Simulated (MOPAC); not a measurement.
# Run report: SiF$_{3}$, geometry relaxation

System: SiF$_{3}$, multiplicity 2, SMILES F[Si](F)F.
Method: AM1, unrestricted (MOPAC 23.2.5).

The atoms were displaced at random from an optimised geometry.

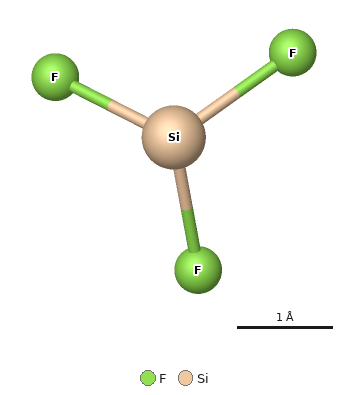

Figure 1. The input geometry (ball-and-stick view, seen on its broad side). Bond lengths as drawn: F–Si 1.59 to 1.61 Å.

## Summary

```csv
quantity,value
outcome,converged
total energy,−56.766339 hartree
dispersion energy,0.000000 hartree
heat of formation,−268.88 kcal/mol
basis functions,16
largest force,0.000 eV/Å
⟨S²⟩,0.753
dipole moment,2.16 D
hardware,"1 thread of Arm Neoverse N1, 98 GiB of memory available, shared host"
peak memory,0.072 GiB
```

## Remarks

MOPAC's energies along a path are heats of formation.

## Input (calc.mop)
```
AM1 DOUBLET GNORM=0.01 PRECISE BONDS DISP CYCLES=300 AUX(PRECISION=6) THREADS=1
F3Si

F      0.792827    -0.516686     1.128623
Si    -0.310142     0.247351     0.277195
F     -0.966113    -0.911202    -0.636020
F      0.498712     1.143074    -0.770099
```

Launched with:
```bash
mopac calc.mop
```

## What the program printed
```
MOPAC v23.2.5
AM1 CALCULATION RESULTS

 *  AM1        - The AM1 Hamiltonian to be used
 *  DOUBLET    - SPIN STATE DEFINED AS A DOUBLET
 *  PRECISE    - TIGHTER CRITERIA TO BE USED
 *  THREADS=1  - MULTI-THREADING NOT USED
 *  CYCLES=    - DO A MAXIMUM OF 300 STEPS
 *  GNORM      - EXIT WHEN GRADIENT NORM DROPS BELOW 0.010
 *  AUX        - OUTPUT AUXILIARY INFORMATION
 *  DISP       - PRINT DISPERSION AND HYDROGEN BOND ENERGIES
 *  BONDS      - FINAL BOND-ORDER MATRIX TO BE PRINTED
AM1 DOUBLET GNORM=0.01 PRECISE BONDS DISP CYCLES=300 AUX(PRECISION=6) THREADS=1
 F3Si

   ATOM   CHEMICAL          X               Y               Z
  NUMBER   SYMBOL      (ANGSTROMS)     (ANGSTROMS)     (ANGSTROMS)

     1       F          0.79282700  *  -0.51668600  *   1.12862300  *
     2      Si         -0.31014200  *   0.24735100  *   0.27719500  *
     3       F         -0.96611300  *  -0.91120200  *  -0.63602000  *
     4       F          0.49871200  *   1.14307400  *  -0.77009900  *

          CARTESIAN COORDINATES

    NO.       ATOM           X           Y           Z

     1         F          0.7928     -0.5167      1.1286
     2        Si         -0.3101      0.2474      0.2772
     3         F         -0.9661     -0.9112     -0.6360
     4         F          0.4987      1.1431     -0.7701

           Empirical Formula: F3 Si  =     4 atoms

      MOLECULAR POINT GROUP   :   C1

 DOUBLET STATE CALCULATION

          UHF CALCULATION, NO. OF ALPHA ELECTRONS =   13
                           NO. OF BETA  ELECTRONS =   12

          Geometry optimization using EF

          DIAGONAL MATRIX USED AS START HESSIAN
```

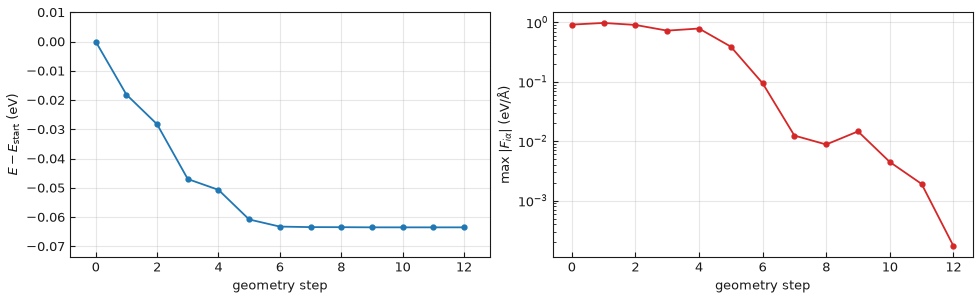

Figure 2. Progress of the relaxation, step by step (steps are counted from 0).

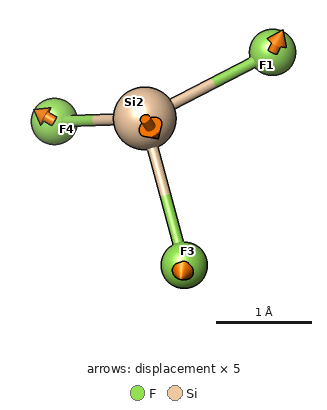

Figure 3. The starting structure with the displacements as orange arrows, magnified 5 times (ball-and-stick view, seen at a tilt). The two geometries are laid on each other by the best rigid fit. Over 12 geometry steps the energy falls by 0.064 eV. Largest force component: 0.92 eV/Å at the start, 0.00017 eV/Å at the end. The largest move after the best rigid fit is that of Si2, 0.076 Å. Largest moves by element: Si 0.076 Å, F 0.058 Å. Distances before and after: F1–Si2 1.589 → 1.608 Å, Si2–F4 1.598 → 1.608 Å, Si2–F3 1.614 → 1.608 Å. Among the angles that change: F1–Si2–F3 103.9° → 108.8°, F1–Si2–F4 105.6° → 108.8°. (Atoms are counted from 1 in the order of the input.)

```
 CYCLE:     1 TIME:   0.000 TIME LEFT:  2.00D  GRAD.:    45.476 HEAT: -267.4119
 CYCLE:     2 TIME:   0.008 TIME LEFT:  2.00D  GRAD.:    33.388 HEAT: -267.8299
 CYCLE:     3 TIME:   0.000 TIME LEFT:  2.00D  GRAD.:    33.213 HEAT: -268.0641
 CYCLE:     4 TIME:   0.000 TIME LEFT:  2.00D  GRAD.:    30.944 HEAT: -268.4958
 CYCLE:     5 TIME:   0.008 TIME LEFT:  2.00D  GRAD.:    32.524 HEAT: -268.5811
 CYCLE:     6 TIME:   0.000 TIME LEFT:  2.00D  GRAD.:    12.634 HEAT: -268.8145
 CYCLE:     7 TIME:   0.000 TIME LEFT:  2.00D  GRAD.:     3.565 HEAT: -268.8707
 CYCLE:     8 TIME:   0.000 TIME LEFT:  2.00D  GRAD.:     0.588 HEAT: -268.8749
 CYCLE:     9 TIME:   0.000 TIME LEFT:  2.00D  GRAD.:     0.521 HEAT: -268.8754
 CYCLE:    10 TIME:   0.008 TIME LEFT:  2.00D  GRAD.:     0.512 HEAT: -268.8765
 CYCLE:    11 TIME:   0.000 TIME LEFT:  2.00D  GRAD.:     0.161 HEAT: -268.8767
 CYCLE:    12 TIME:   0.000 TIME LEFT:  2.00D  GRAD.:     0.063 HEAT: -268.8767
 CYCLE:    13 TIME:   0.000 TIME LEFT:  2.00D  GRAD.:     0.009 HEAT: -268.8767

     GRADIENT =  0.00935 IS LESS THAN CUTOFF =  0.01000

 -------------------------------------------------------------------------------
 AM1 DOUBLET GNORM=0.01 PRECISE BONDS DISP CYCLES=300 AUX(PRECISION=6) THREADS=1
 F3Si

     GEOMETRY OPTIMISED USING EIGENVECTOR FOLLOWING (EF).
     SCF FIELD WAS ACHIEVED

                              AM1 CALCULATION

          FINAL HEAT OF FORMATION =       -268.87672 KCAL/MOL =   -1124.98021 KJ/MOL

          TOTAL ENERGY            =     -35621.41535 KCAL/MOL = ELECTRONIC ENERGY + CORE-CORE REPULSION
          ENERGY OF ATOMS         =      35352.53862 KCAL/MOL
                              SUM =       -268.87672 KCAL/MOL
          DISPERSION ENERGY       =          0.00000 KCAL/MOL
                              SUM =       -268.87672 KCAL/MOL = FINAL HEAT OF FORMATION

          TOTAL ENERGY            =      -1544.69077 EV
          ELECTRONIC ENERGY       =      -2944.17797 EV
          CORE-CORE REPULSION     =       1399.48720 EV
          COSMO AREA              =         92.72 SQUARE ANGSTROMS
          COSMO VOLUME            =         78.89 CUBIC ANGSTROMS

          GRADIENT NORM           =          0.00935          =       0.00467 PER ATOM
          IONIZATION POTENTIAL    =          9.045954 EV
          ALPHA SOMO LUMO (EV)    =         -9.046  1.844
          BETA  SOMO LUMO (EV)    =        -14.187 -0.635
          NO. OF ALPHA ELECTRONS  =         13
          NO. OF BETA  ELECTRONS  =         12
          MOLECULAR WEIGHT        =         85.0807         POINT GROUP:  C3v

          MOLECULAR DIMENSIONS (Angstroms)

            Atom       Atom       Distance
            F     3    F     1     2.61480
            F     4    F     1     2.26438
           Si     2    F     3     0.55497

          SCF CALCULATIONS        =         17

          WALL-CLOCK TIME         =      0.039 SECONDS
          COMPUTATION TIME        =      0.034 SECONDS

   ATOM   CHEMICAL          X               Y               Z
  NUMBER   SYMBOL      (ANGSTROMS)     (ANGSTROMS)     (ANGSTROMS)

     1       F          0.80557404  *  -0.51034650  *   1.18523889  *
     2      Si         -0.27352830  *   0.20528921  *   0.23111897  *
     3       F         -1.02446368  *  -0.92174632  *  -0.63653688  *
     4       F          0.49979861  *   1.19841996  *  -0.77017614  *

                             CARTESIAN COORDINATES

   1    F        0.805574044    -0.510346504     1.185238894
   2   Si       -0.273528302     0.205289206     0.231118968
   3    F       -1.024463682    -0.921746324    -0.636536877
   4    F        0.499798611     1.198419962    -0.770176142

           Empirical Formula: F3 Si  =     4 atoms

      MOLECULAR POINT GROUP   :   C3v

          ALPHA EIGENVALUES
 -48.47620 -48.47560 -47.99615 -18.47878 -16.55352 -16.35093 -16.35091 -14.72649
 -14.72642 -14.40809 -14.28669 -14.28663  -9.04595   1.84443   1.84481   2.45005

           BETA EIGENVALUES
 -48.19542 -48.19483 -47.72292 -18.04757 -16.12510 -16.12509 -15.85059 -14.39259
 -14.29178 -14.29169 -14.18655 -14.18651  -0.63504   2.59514   2.59557   2.61212

              NET ATOMIC CHARGES AND DIPOLE CONTRIBUTIONS

  ATOM NO.   TYPE          CHARGE      No. of ELECS.   s-Pop       p-Pop
    1          F          -0.469732        7.4697     1.88107     5.58866
    2         Si           1.409203        2.5908     0.90804     1.68276
    3          F          -0.469735        7.4697     1.88107     5.58866
    4          F          -0.469736        7.4697     1.88107     5.58866
 DIPOLE           X         Y         Z       TOTAL
 POINT-CHG.    -2.485     1.917     2.064     3.756
 HYBRID         1.058    -0.816    -0.879     1.600
 SUM           -1.427     1.100     1.185     2.157

          ATOMIC ORBITAL ELECTRON POPULATIONS

     Atom    s        px        py        pz
    1  F   1.88107   1.83602   1.89136   1.86127
    2 Si   0.90804   0.60224   0.53205   0.54846
    3  F   1.88107   1.88752   1.82989   1.87125
    4  F   1.88107   1.88208   1.85559   1.85098

                    (SZ)    =    0.500000
                    (S**2)  =    0.752601

          ATOMIC ORBITAL SPIN POPULATIONS

    Atom   Total    s     px     py     pz
         Atomic
    1  F  0.0645  0.000  0.043  0.021  0.000
    2 Si  0.8065  0.338  0.206  0.122  0.141
    3  F  0.0645  0.000  0.007  0.030  0.028
    4  F  0.0645  0.000  0.035 -0.001  0.030

          BONDING CONTRIBUTION OF EACH ALPHA M.O.

  0.2827  0.2827  0.2696  0.3076  0.0938  0.2725  0.2726  0.0364  0.0364  0.0679
  0.1508  0.1508  0.0324 -0.7038 -0.7038 -0.8486

          BONDING CONTRIBUTION OF EACH BETA  M.O.

  0.2842  0.2842  0.2752  0.4294  0.2993  0.2993  0.3904  0.0593  0.1174  0.1174
  0.1613  0.1613 -0.6148 -0.6984 -0.6984 -0.8671

            (VALENCIES)   BOND ORDERS

     1  F     (0.905)     2 Si 0.760     3  F 0.040     4  F 0.040

     2 Si     (3.089)     1  F 0.760     3  F 0.760     4  F 0.760

     3  F     (0.905)     2 Si 0.760     1  F 0.040     4  F 0.040

     4  F     (0.905)     2 Si 0.760     1  F 0.040     3  F 0.040

 *                    *
 * JOB ENDED NORMALLY *
 *                    *

 TOTAL JOB TIME:             0.04 SECONDS

 == MOPAC DONE ==
```

## Trajectory as extended XYZ (Å, eV, eV/Å), 13 frames, from step=0 to step=12
```
4
Properties=species:S:1:pos:R:3:forces:R:3 step=0 energy=-11.59608
F     0.7928   -0.5167    1.1286    0.7953  -0.4829   0.9200
Si   -0.3101    0.2474    0.2772   -0.8580  -0.3582  -0.7503
F    -0.9661   -0.9112   -0.6360   -0.2043   0.1908   0.2003
F     0.4987    1.1431   -0.7701    0.2670   0.6503  -0.3700
4
Properties=species:S:1:pos:R:3:forces:R:3 step=1 energy=-11.61420
F     0.8033   -0.5247    1.1432   -0.3580   0.3059  -0.0097
Si   -0.3186    0.2421    0.2657    0.9808  -0.0569   0.3383
F    -0.9687   -0.9074   -0.6314   -0.5744  -0.5114  -0.3620
F     0.5012    1.1536   -0.7754   -0.0484   0.2624   0.0334
4
Properties=species:S:1:pos:R:3:forces:R:3 step=2 energy=-11.62436
F     0.8037   -0.5244    1.1542   -0.1827   0.1837   0.0681
Si   -0.3088    0.2382    0.2707    0.6267  -0.2983  -0.9083
F    -0.9821   -0.9155   -0.6402   -0.0403   0.3275   0.3072
F     0.5021    1.1662   -0.7836   -0.4037  -0.2129   0.5330
4
Properties=species:S:1:pos:R:3:forces:R:3 step=3 energy=-11.64308
F     0.7990   -0.5176    1.1620    0.2315  -0.1088   0.3146
Si   -0.2870    0.2296    0.2507   -0.6018  -0.7281  -0.1389
F    -0.9979   -0.9194   -0.6365    0.0420   0.3001   0.2449
F     0.4962    1.1738   -0.7708    0.3284   0.5367  -0.4206
4
Properties=species:S:1:pos:R:3:forces:R:3 step=4 energy=-11.64678
F     0.7967   -0.5136    1.1671    0.5709  -0.3529   0.5622
Si   -0.2835    0.2126    0.2467   -0.1199   0.7904  -0.4575
F    -1.0024   -0.9140   -0.6323   -0.3306  -0.3758  -0.2757
F     0.4987    1.1851   -0.7752   -0.1204  -0.0617   0.1710
4
Properties=species:S:1:pos:R:3:forces:R:3 step=5 energy=-11.65690
F     0.8046   -0.5183    1.1813   -0.2036   0.1666  -0.1414
Si   -0.2815    0.2139    0.2385    0.3920  -0.0350   0.0004
F    -1.0128   -0.9199   -0.6352   -0.0766  -0.0318  -0.0211
F     0.4989    1.1940   -0.7765   -0.1118  -0.0998   0.1621
4
Properties=species:S:1:pos:R:3:forces:R:3 step=6 energy=-11.65934
F     0.8029   -0.5150    1.1848    0.0088   0.0169   0.0054
Si   -0.2729    0.2091    0.2333   -0.0463  -0.0950  -0.0630
F    -1.0204   -0.9219   -0.6353    0.0275   0.0698   0.0500
F     0.4977    1.1985   -0.7736    0.0100   0.0083   0.0076
4
Properties=species:S:1:pos:R:3:forces:R:3 step=7 energy=-11.65952
F     0.8032   -0.5139    1.1859    0.0125   0.0092   0.0012
Si   -0.2720    0.2069    0.2314   -0.0106  -0.0031  -0.0015
F    -1.0220   -0.9215   -0.6349   -0.0098  -0.0032  -0.0071
F     0.4979    1.1998   -0.7728    0.0080  -0.0029   0.0074
4
Properties=species:S:1:pos:R:3:forces:R:3 step=8 energy=-11.65954
F     0.8036   -0.5133    1.1861    0.0085   0.0088  -0.0023
Si   -0.2720    0.2064    0.2311   -0.0064   0.0014   0.0046
F    -1.0227   -0.9216   -0.6352   -0.0088  -0.0059  -0.0087
F     0.4982    1.1998   -0.7724    0.0068  -0.0043   0.0064
4
Properties=species:S:1:pos:R:3:forces:R:3 step=9 energy=-11.65959
F     0.8059   -0.5099    1.1857   -0.0062   0.0016  -0.0079
Si   -0.2732    0.2046    0.2305    0.0062   0.0074   0.0147
F    -1.0253   -0.9218   -0.6367   -0.0005  -0.0070  -0.0050
F     0.4999    1.1988   -0.7698    0.0005  -0.0020  -0.0018
4
Properties=species:S:1:pos:R:3:forces:R:3 step=10 energy=-11.65960
F     0.8056   -0.5104    1.1855   -0.0012   0.0009  -0.0025
Si   -0.2733    0.2051    0.2309    0.0011   0.0026   0.0045
F    -1.0246   -0.9217   -0.6365   -0.0007  -0.0027  -0.0020
F     0.4997    1.1986   -0.7702    0.0007  -0.0008  -0.0001
4
Properties=species:S:1:pos:R:3:forces:R:3 step=11 energy=-11.65960
F     0.8056   -0.5104    1.1852    0.0005  -0.0002   0.0007
Si   -0.2736    0.2054    0.2312   -0.0007  -0.0009  -0.0019
F    -1.0244   -0.9217   -0.6365    0.0001   0.0007   0.0009
F     0.4998    1.1984   -0.7702    0.0001   0.0005   0.0003
4
Properties=species:S:1:pos:R:3:forces:R:3 step=12 energy=-11.65960
F     0.8056   -0.5103    1.1852    0.0000   0.0000  -0.0002
Si   -0.2735    0.2053    0.2311   -0.0002   0.0001   0.0000
F    -1.0245   -0.9217   -0.6365    0.0000  -0.0002   0.0001
F     0.4998    1.1984   -0.7702    0.0002   0.0001   0.0000
```
